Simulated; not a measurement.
**BH5SSi: rigid scan of one bond length in Python**

How does the energy of BH5SSi change as one bond is stretched? The task is a rigid scan of one bond length, for BH5SSi.

Program: an electronic-structure code, driven from Python. Level of theory: CAM-B3LYP/def2-SVP. These are calculated values, not measurements.

## 1. The structure

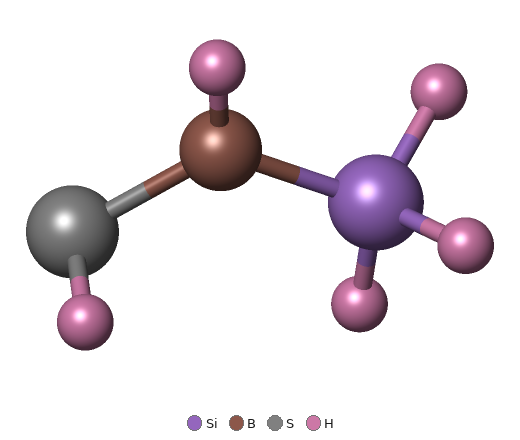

The starting structure, viewed from a chosen angle; silicon purple, boron brown, sulfur grey, hydrogen pink.

The script holds or builds the structure itself.

## 2. Script

scan_bh5ssi.py reads:

```python
"""Stretching a bond of BH5SSi, the rest held rigid."""

import dft
import matplotlib.pyplot as plt
import numpy as np

geometry_ang = [
    ("Si", [-0.5072, 0.7525, -0.6001]),
    ("B", [0.3668, -0.1457, 0.8083]),
    ("S", [0.135, -2.0025, 0.9782]),
    ("H", [-1.2722, -0.1494, -1.4031]),
    ("H", [0.4306, 1.4483, -1.5014]),
    ("H", [-1.4489, 1.8244, -0.0285]),
    ("H", [1.0923, 0.4545, 1.5596]),
    ("H", [1.2958, -2.2392, 0.1312]),
]
mol = dft.Crystal.molecule()
for symbol, xyz in geometry_ang:
    mol = mol.atom(symbol, xyz)

symbols = [site.symbol for site in mol.cartesian_sites]
start = np.array([site.position_ang for site in mol.cartesian_sites])
axis = (start[3] - start[0]) / np.linalg.norm(start[3] - start[0])
moving = [3]
lengths, energies = [1.258, 1.315, 1.372, 1.429, 1.487, 1.544, 1.601, 1.687], []
for length in lengths:
    xyz = start.copy()
    xyz[moving] += (length - np.linalg.norm(start[3] - start[0])) * axis
    point = dft.Crystal.molecule()
    for symbol, xyz in zip(symbols, xyz):
        point = point.atom(symbol, xyz.tolist())
    calculation = point.calculation().basis(gaussian="def2-SVP").functional("CAM-B3LYP")
    r = calculation.run(threads=1, pin="off").report
    energies.append(r["free_energy_ev"])
    print(f"r = {length:6.3f} A  E = {energies[-1]:.5f} eV  <S^2> = {abs(r['mean_field']['state']['spin_squared']):.3f}")

# quartic fit about the minimum
fit = np.polynomial.Polynomial.fit(lengths, np.array(energies) - min(energies), 4).convert()
roots = [r.real for r in fit.deriv().roots() if abs(r.imag) < 1e-9 and fit.deriv(2)(r.real) > 0]
r_e = min(roots, key=lambda r: abs(r - lengths[int(np.argmin(energies))]))
print(f"minimum of the fit at {r_e:.4f} A, force constant {fit.deriv(2)(r_e):.2f} eV/A^2")
plt.figure(figsize=(4.5, 3))
plt.plot(lengths, np.array(energies) - min(energies), "o-")
plt.xlabel("bond length (A)")
plt.ylabel("E - E(min) (eV)")
plt.tight_layout()
plt.savefig("scan.png", dpi=100)
```

## 3. The run

The run is started by

```
$ python scan_bh5ssi.py
```

The program printed:

```text
r =  1.258 A  E = -19462.16152 eV  <S^2> = 0.000
r =  1.315 A  E = -19462.49415 eV  <S^2> = 0.000
r =  1.372 A  E = -19462.70499 eV  <S^2> = 0.000
r =  1.429 A  E = -19462.81888 eV  <S^2> = 0.000
r =  1.487 A  E = -19462.85615 eV  <S^2> = 0.000
r =  1.544 A  E = -19462.83219 eV  <S^2> = 0.000
r =  1.601 A  E = -19462.76154 eV  <S^2> = 0.000
r =  1.687 A  E = -19462.58959 eV  <S^2> = 0.000
minimum of the fit at 1.4902 A, force constant 18.04 eV/A^2
```

It took 9.9 s on 1 thread of Intel Xeon 6975P-C (Granite Rapids), shared host; peak memory 0.26 GiB.

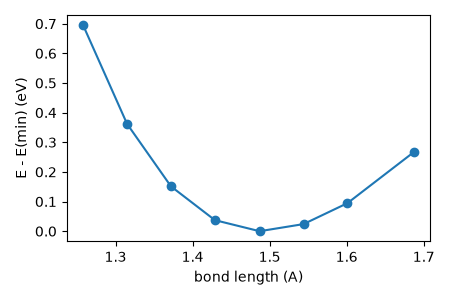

The script's own figure, scan.png.

Lines on the test bed's own set-up are left out of the output.

## 4. The runs side by side

The 8 runs, in the order started:

| run | distance (Å) | energy from run 5 (eV) | SCF cycles | CPU time (s) |
| --- | --- | --- | --- | --- |
| 1 | 1.26 | 0.6946 | 17 | 1.1 |
| 2 | 1.31 | 0.3620 | 17 | 1.1 |
| 3 | 1.37 | 0.1512 | 17 | 1.1 |
| 4 | 1.43 | 0.0373 | 17 | 1.1 |
| 5 | 1.49 | 0.0000 | 17 | 1.1 |
| 6 | 1.54 | 0.0240 | 17 | 1.1 |
| 7 | 1.60 | 0.0946 | 17 | 1.1 |
| 8 | 1.69 | 0.2666 | 17 | 1.1 |

## 5. Summary of results

| quantity | value |
| --- | --- |
| bond length at the fit's minimum | 1.4902 Å |
| runs compared | 8 |
| range of energy | 0.695 eV |
| lowest point, distance (Å) | 1.49 |

What this shows: The lowest point, at 1.49, lies inside the range. The ends stand 0.695 and 0.267 eV above it. The distance scanned is the script's pair 0, 3. Reading the output:
- The rest of the molecule is held rigid at a force-field or estimated start geometry, and the basis set is modest; single-reference methods fail as a bond breaks.
- The orbitals are restricted, so S² is zero by construction.
